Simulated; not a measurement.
# V(100) / 1 layer Au(100) / V(100): resistance against film thickness, part 2 of 2

How does the resistance across the layers grow with the film in V(100) / 1 layer Au(100) / V(100)?

unnamed code; plane-wave DFT, LDA, PAW files; ballistic transport by layer matching (Landauer), zero bias.

So far. Step 2 (With 1 layer): The lead's potential steps by 14 meV from period to period, small in itself. The program estimates the junction's conductance to 3.3 % from the k-mesh, 0 % from the leads' distance from neutral and 8.9 % from their steps. Step 3 (With 3 layers, k-mesh 12×12×2, film layers 3): The conductance of the junction is 4.8e14 S/m², 41 % under the 8.2e14 S/m² of the last finished run.

## 4. With 5 layers, k-mesh 12×12×1, film layers 5

The stack now holds 5 film layers; the k-mesh follows the cell, and the energies span -0.27 to 0.27 eV.

System of this step: V(100) / 5 layers Au(100) / V(100). The cell holds 15 atoms: 10 V and 5 Au. Cell: a = 3.026 Å, b = 3.026 Å, c = 24.483 Å, α = 86.5°, β = 86.5°, γ = 90.0°. It derives from V and Au. Regions: lead, 10 atoms (10 V); films, 5 atoms (5 Au). The structure is stacked along c, and the current runs across the ab planes.

Contents of input.yaml:

```yaml
crystal:
  lattice:
    - [3.026, 0.0, 0.0]
    - [0.0, 3.026, 0.0]
    - [1.513, 1.513, 24.3896314262]
  atoms:
    - { symbol: V, position: [0.9844913606, 0.9844913606, 0.0310172789] }
    - { symbol: V, position: [0.4534740817, 0.4534740817, 0.0930518367] }
    - { symbol: V, position: [0.9224568028, 0.9224568028, 0.1550863945] }
    - { symbol: V, position: [0.3914395239, 0.3914395239, 0.2171209522] }
    - { symbol: V, position: [0.860422245, 0.860422245, 0.27915551] }
    - { symbol: Au, position: [0.3259308844, 0.3259308844, 0.3481382311] }
    - { symbol: Au, position: [0.7879654422, 0.7879654422, 0.4240691156] }
    - { symbol: Au, position: [0.25, 0.25, 0.5] }
    - { symbol: Au, position: [0.7120345578, 0.7120345578, 0.5759308844] }
    - { symbol: Au, position: [0.1740691156, 0.1740691156, 0.6518617689] }
    - { symbol: V, position: [0.639577755, 0.639577755, 0.72084449] }
    - { symbol: V, position: [0.1085604761, 0.1085604761, 0.7828790478] }
    - { symbol: V, position: [0.5775431972, 0.5775431972, 0.8449136055] }
    - { symbol: V, position: [0.0465259183, 0.0465259183, 0.9069481633] }
    - { symbol: V, position: [0.5155086394, 0.5155086394, 0.9689827211] }
kpoints:
  mp_grid: { grid: [12, 12, 1] }
hamiltonian:
  xc: lda
scf:
  occupations: { method: fermi_dirac, width: 0.1 }
output:
  transmission:
    leads: [[0, 1]]
    kmesh: [24, 24]
    e_range: [-0.27, 0.27]
    de: 0.036
  write_potential: true
  write_density: true
  volumetric_format: npy
```

Run with:

```sh
> dft run input.yaml --threads 4 --pin off --max-ram 8192MiB --backend cpu --events-out ev --progress --plain --runs-dir out
```

Numbers of over 12 decimals in the logs are rounded to 6 here.

The log of the run:

```text
[...]
Crystal: 15 atoms, lattice volume = 223.328 Å³
Basis set: ecut = 420 eV, 4325 PW (Γ)
Bands: 135, of which v1, the nominal top of the filled ones, is band 113 counted from 1 (112 counted from 0)
Symmetry: 4 space group operations
k-points: 43 of 144
[...]
--- Transmission ---
  basis      : 81 plane waves across, 32 finite elements along
  points     : 157, standing for a mesh of 24 x 24
[...]
filled         : 6.8 meV over the level at which it is neutral
    channels       : 2.512153e0 a spin
[...]
slowest decay  : 0.0448 /Å at (0.3750, 0.2500)
  junction   : crystal 0 to crystal 0, 0.70 to 23.57 Å
    transmission   : 4.519950e-1 a spin
[...]
resistance     : 2.0964e-3 Ω µm² beyond half of each lead's own
[key lines of the parts left out:]
SCF converged after 11 iterations
Free energy (F): -92929.081005 eV
Fermi energy:    17.617033 eV
```

Elapsed: 2.9 min, on 4 threads of Arm Neoverse V2, shared host; peak memory 1.4 GiB; 11 min of CPU time.

Numbers from this step:

- free energy: -92929.0810 eV
- energy at zero smearing: -92928.7923 eV
- Fermi energy: 17.62 eV
- step of the lead's potential: 10.2 meV
- estimated errors of the lead's conductance: 0, 3.3, 0.7 % (band edges, k-mesh, distance from neutral)
- lead conductance per cell: 2.546 G₀
- conductance of the junction: 3.91e14 S/m²
- junction conductance per cell: 0.4616 G₀
- estimated errors of the junction's conductance: 0.5, 1.2, 7.9, 13.3, 0.7 % (energy step, band edges, k-mesh, leads' steps, distance from neutral)
- area resistance that the stack adds (contact term taken off, spin by spin): 2.096 fΩ m²

Per spin. The transmission, zone mean by energy, zero at the Fermi level:

```
energy (eV)  transmission, zone mean
     -0.270                    0.553
     -0.234                    0.560
     -0.198                    0.534
     -0.162                    0.536
     -0.126                    0.541
     -0.090                    0.531
     -0.054                    0.484
     -0.018                    0.460
      0.018                    0.452
      0.054                    0.439
      0.090                    0.443
      0.126                    0.444
      0.162                    0.412
      0.198                    0.388
      0.234                    0.409
      0.270                    0.351
```

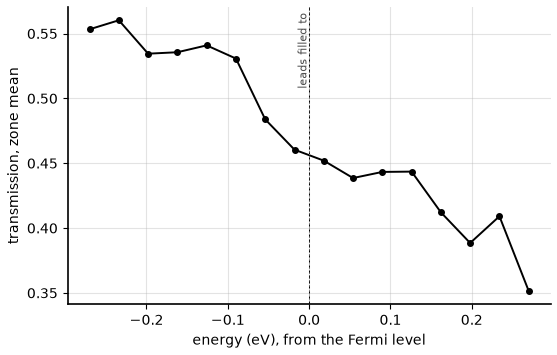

Transmission, zone mean against energy.

The conductance of the junction is 3.9e14 S/m², 19 % under the 4.8e14 S/m² of the last finished run.

## 5. With 7 layers, k-mesh 12×12×1, film layers 7

The stack now holds 7 film layers; the k-mesh follows the cell, and the energies span -0.27 to 0.27 eV.

System of this step: V(100) / 7 layers Au(100) / V(100). The cell holds 17 atoms: 10 V and 7 Au. Its edges and angles: a = 3.026 Å, b = 3.026 Å, c = 28.175 Å, α = 86.9°, β = 86.9°, γ = 90.0°. It derives from V and Au. Regions: lead, 10 atoms (10 V); films, 7 atoms (7 Au). The structure is stacked along c, and the current runs across the ab planes.

Contents of input.yaml:

```yaml
crystal:
  lattice:
    - [3.026, 0.0, 0.0]
    - [0.0, 3.026, 0.0]
    - [1.513, 1.513, 28.0934839967]
  atoms:
    - { symbol: V, position: [0.9865360238, 0.9865360238, 0.0269279524] }
    - { symbol: V, position: [0.4596080714, 0.4596080714, 0.0807838572] }
    - { symbol: V, position: [0.932680119, 0.932680119, 0.134639762] }
    - { symbol: V, position: [0.4057521666, 0.4057521666, 0.1884956668] }
    - { symbol: V, position: [0.8788242142, 0.8788242142, 0.2423515717] }
    - { symbol: Au, position: [0.348880204, 0.348880204, 0.3022395921] }
    - { symbol: Au, position: [0.815920136, 0.815920136, 0.368159728] }
    - { symbol: Au, position: [0.282960068, 0.282960068, 0.434079864] }
    - { symbol: Au, position: [0.75, 0.75, 0.5] }
    - { symbol: Au, position: [0.217039932, 0.217039932, 0.565920136] }
    - { symbol: Au, position: [0.684079864, 0.684079864, 0.631840272] }
    - { symbol: Au, position: [0.151119796, 0.151119796, 0.6977604079] }
    - { symbol: V, position: [0.6211757858, 0.6211757858, 0.7576484283] }
    - { symbol: V, position: [0.0942478334, 0.0942478334, 0.8115043332] }
    - { symbol: V, position: [0.567319881, 0.567319881, 0.865360238] }
    - { symbol: V, position: [0.0403919286, 0.0403919286, 0.9192161428] }
    - { symbol: V, position: [0.5134639762, 0.5134639762, 0.9730720476] }
kpoints:
  mp_grid: { grid: [12, 12, 1] }
hamiltonian:
  xc: lda
scf:
  occupations: { method: fermi_dirac, width: 0.1 }
output:
  transmission:
    leads: [[0, 1]]
    kmesh: [24, 24]
    e_range: [-0.27, 0.27]
    de: 0.036
  write_potential: true
  write_density: true
  volumetric_format: npy
```

The log of the run:

```text
[...]
Crystal: 17 atoms, lattice volume = 257.243 Å³
Basis set: ecut = 420 eV, 4945 PW (Γ)
Bands: 158, of which v1, the nominal top of the filled ones, is band 132 counted from 1 (131 counted from 0)
Symmetry: 4 space group operations
k-points: 43 of 144
[...]
--- Transmission ---
  basis      : 81 plane waves across, 40 finite elements along
  points     : 157, standing for a mesh of 24 x 24
[...]
filled         : 7.2 meV over the level at which it is neutral
    channels       : 2.505208e0 a spin
[...]
slowest decay  : 0.0459 /Å at (0.3750, 0.2500)
  junction   : crystal 0 to crystal 0, 0.70 to 27.28 Å
    transmission   : 4.385288e-1 a spin
[...]
resistance     : 2.2495e-3 Ω µm² beyond half of each lead's own
[key lines of the parts left out:]
SCF converged after 11 iterations
Free energy (F): -118658.978298 eV
Fermi energy:    17.988802 eV
```

Wall time 3.6 min (4 threads); peak memory 1.9 GiB; 13 min of CPU time.

This step gave:

```
free energy                                                                : -118658.9783 eV
energy at zero smearing                                                    : -118658.6830 eV
Fermi energy                                                               : 17.99 eV
lead conductance per cell                                                  : 2.545 G₀
conductance of the junction                                                : 3.68e14 S/m²
junction conductance per cell                                              : 0.4355 G₀
estimated errors of the junction's conductance                             : 0.2, 1.1, 11.7, 9.2, 0.4 % (energy step, band edges, k-mesh, leads' steps, distance from neutral)
area resistance that the stack adds (contact term taken off, spin by spin) : 2.250 fΩ m²
```

Per spin. Transmission, zone mean against energy, zero at the Fermi level:

```
energy (eV)  transmission, zone mean
     -0.270                    0.504
     -0.234                    0.509
     -0.198                    0.504
     -0.162                    0.490
     -0.126                    0.475
     -0.090                    0.462
     -0.054                    0.447
     -0.018                    0.432
      0.018                    0.439
      0.054                    0.429
      0.090                    0.404
      0.126                    0.392
      0.162                    0.405
      0.198                    0.378
      0.234                    0.390
      0.270                    0.350
```

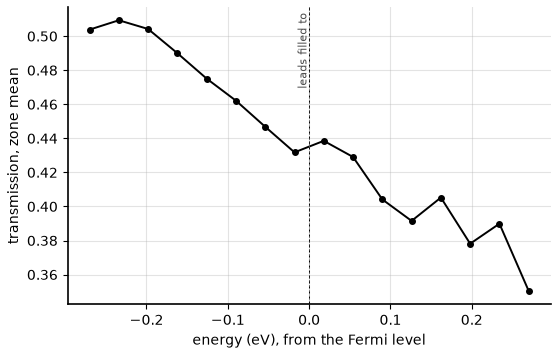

Transmission, zone mean, plotted against energy.

The conductance of the junction is 3.7e14 S/m², 5.7 % under the 3.9e14 S/m² of the last finished run, within the error estimates, leads' steps apart, of 7.9 and 12 %.

## 6. With 9 layers, k-mesh 12×12×1, film layers 9

The stack now holds 9 film layers; the k-mesh follows the cell, and the energies span -0.27 to 0.27 eV.

System of this step: V(100) / 9 layers Au(100) / V(100). The cell holds 19 atoms: 10 V and 9 Au. Its edges and angles: a = 3.026 Å, b = 3.026 Å, c = 31.869 Å, α = 87.3°, β = 87.3°, γ = 90.0°. It derives from V and Au. Regions: lead, 10 atoms (10 V); films, 9 atoms (9 Au). The structure is stacked along c, and the current runs across the ab planes.

Contents of input.yaml:

```yaml
crystal:
  lattice:
    - [3.026, 0.0, 0.0]
    - [0.0, 3.026, 0.0]
    - [1.513, 1.513, 31.7973365672]
  atoms:
    - { symbol: V, position: [0.9881043496, 0.9881043496, 0.0237913008] }
    - { symbol: V, position: [0.4643130487, 0.4643130487, 0.0713739025] }
    - { symbol: V, position: [0.9405217479, 0.9405217479, 0.1189565042] }
    - { symbol: V, position: [0.4167304471, 0.4167304471, 0.1665391058] }
    - { symbol: V, position: [0.8929391462, 0.8929391462, 0.2141217075] }
    - { symbol: Au, position: [0.3664831074, 0.3664831074, 0.2670337852] }
    - { symbol: Au, position: [0.8373623306, 0.8373623306, 0.3252753389] }
    - { symbol: Au, position: [0.3082415537, 0.3082415537, 0.3835168926] }
    - { symbol: Au, position: [0.7791207769, 0.7791207769, 0.4417584463] }
    - { symbol: Au, position: [0.25, 0.25, 0.5] }
    - { symbol: Au, position: [0.7208792231, 0.7208792231, 0.5582415537] }
    - { symbol: Au, position: [0.1917584463, 0.1917584463, 0.6164831074] }
    - { symbol: Au, position: [0.6626376694, 0.6626376694, 0.6747246611] }
    - { symbol: Au, position: [0.1335168926, 0.1335168926, 0.7329662148] }
    - { symbol: V, position: [0.6070608538, 0.6070608538, 0.7858782925] }
    - { symbol: V, position: [0.0832695529, 0.0832695529, 0.8334608942] }
    - { symbol: V, position: [0.5594782521, 0.5594782521, 0.8810434958] }
    - { symbol: V, position: [0.0356869513, 0.0356869513, 0.9286260975] }
    - { symbol: V, position: [0.5118956504, 0.5118956504, 0.9762086992] }
kpoints:
  mp_grid: { grid: [12, 12, 1] }
hamiltonian:
  xc: lda
scf:
  occupations: { method: fermi_dirac, width: 0.1 }
output:
  transmission:
    leads: [[0, 1]]
    kmesh: [24, 24]
    e_range: [-0.27, 0.27]
    de: 0.036
  write_potential: true
  write_density: true
  volumetric_format: npy
```

The log of the run:

```text
[...]
Crystal: 19 atoms, lattice volume = 291.158 Å³
Basis set: ecut = 420 eV, 5615 PW (Γ)
Bands: 181, of which v1, the nominal top of the filled ones, is band 151 counted from 1 (150 counted from 0)
Symmetry: 4 space group operations
k-points: 43 of 144
[...]
--- Transmission ---
  basis      : 81 plane waves across, 46 finite elements along
  points     : 157, standing for a mesh of 24 x 24
[...]
filled         : 6.6 meV over the level at which it is neutral
    channels       : 2.512153e0 a spin
[...]
slowest decay  : 0.0448 /Å at (0.3750, 0.2500)
  junction   : crystal 0 to crystal 0, 0.70 to 30.98 Å
    transmission   : 4.449596e-1 a spin
[...]
resistance     : 2.1920e-3 Ω µm² beyond half of each lead's own
[key lines of the parts left out:]
SCF converged after 12 iterations
Free energy (F): -144388.863926 eV
Fermi energy:    18.268989 eV
```

It took 3.9 min on 4 threads; peak memory 2.3 GiB.

This step gave:

* free energy: -144388.8639 eV
* energy at zero smearing: -144388.5568 eV
* Fermi energy: 18.27 eV
* step of the lead's potential: 10.1 meV
* ballistic conductance of the lead: 2.16e15 S/m²
* lead conductance per cell: 2.547 G₀
* conductance of the junction: 3.76e14 S/m²
* junction conductance per cell: 0.4449 G₀
* estimated errors of the junction's conductance: 0, 1.3, 12.1, 9.2, 0.3 % (energy step, band edges, k-mesh, leads' steps, distance from neutral)
* area resistance that the stack adds (contact term taken off, spin by spin): 2.192 fΩ m²

Per spin. Table of transmission, zone mean by energy, zero at the Fermi level:

```
energy (eV)  transmission, zone mean
     -0.270                    0.461
     -0.234                    0.491
     -0.198                    0.474
     -0.162                    0.488
     -0.126                    0.469
     -0.090                    0.472
     -0.054                    0.454
     -0.018                    0.446
      0.018                    0.445
      0.054                    0.442
      0.090                    0.413
      0.126                    0.383
      0.162                    0.384
      0.198                    0.373
      0.234                    0.324
      0.270                    0.283
```

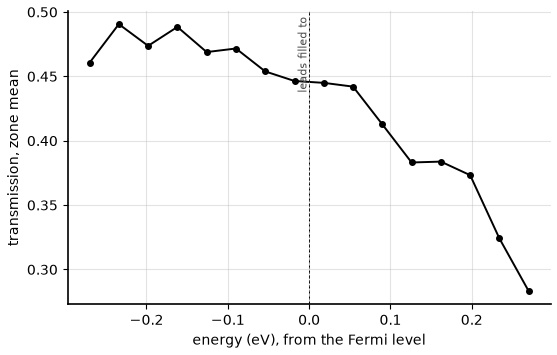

Transmission, zone mean, plotted against energy.

The conductance of the junction is 3.8e14 S/m², 2.2 % over the 3.7e14 S/m² of the last finished run, within the error estimates, leads' steps apart, of 12 and 12 %.

## 7. The ladder

Times are for 4 threads of Arm Neoverse V2, shared host. The runs compared:

```
no.  film layers  area resistance that the stack adds (contact term taken off, spin by spin) (fΩ m²)  conductance of the junction (S/m²)     time  memory (GiB)
  1            1                                                                              0.7520                             8.22e14  4.8 min           1.4
  2            3                                                                               1.601                             4.84e14  2.5 min           1.6
  3            5                                                                               2.096                             3.91e14  2.9 min           1.4
  4            7                                                                               2.250                             3.68e14  3.6 min           1.9
  5            9                                                                               2.192                             3.76e14  3.9 min           2.3
```

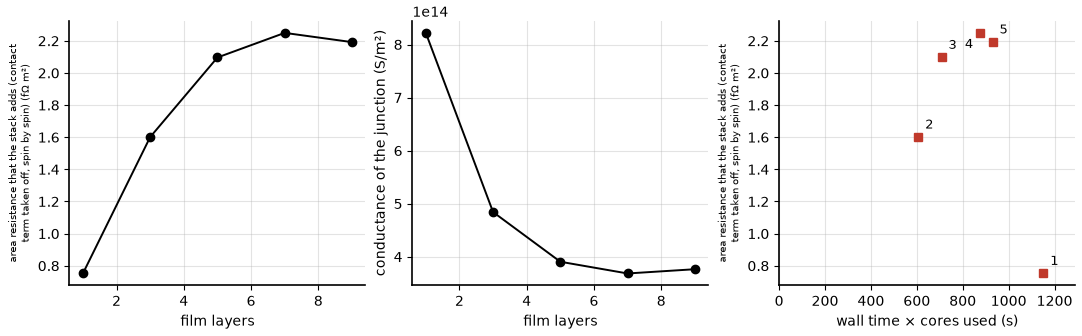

The series as plots; the last panel sets the first result against cost, with the runs numbered as in the table.

## 8. Summary of results

```
area resistance, 1 layer  : 0.752 fΩ m²
area resistance, 3 layers : 1.60 fΩ m²
area resistance, 5 layers : 2.10 fΩ m²
area resistance, 7 layers : 2.25 fΩ m²
area resistance, 9 layers : 2.19 fΩ m²
```

In words: The stack adds 0.75 fΩ m² with 1 layer and 2.2 fΩ m² with 9. From 3 to 9 layers it grows by 37 %; nothing scatters inside a perfect film, so this is no ohmic growth, and the error estimates, with the leads' steps, cover part of it. Atoms sit on ideal sites and aren't relaxed. Spin-orbit coupling is left out, which matters for Au. The program's error estimates for the conductances, leads' steps apart, run from 3.3 to 12 %. Au(100) is stretched by 4.9 % in plane to fit V(100). 1 further run is left out: refused by the program, or repeats without effect or without named leads.

[Logs are printed without paths, hosts, clocks, repeated set-up lines and the standing remarks that a program may print on its own settings, such as how far it seeks lower states.]

[Hosts, paths, dates, database ids (printed as entryN), source tags and the programs' standing remarks are cut or masked in the printed files.]
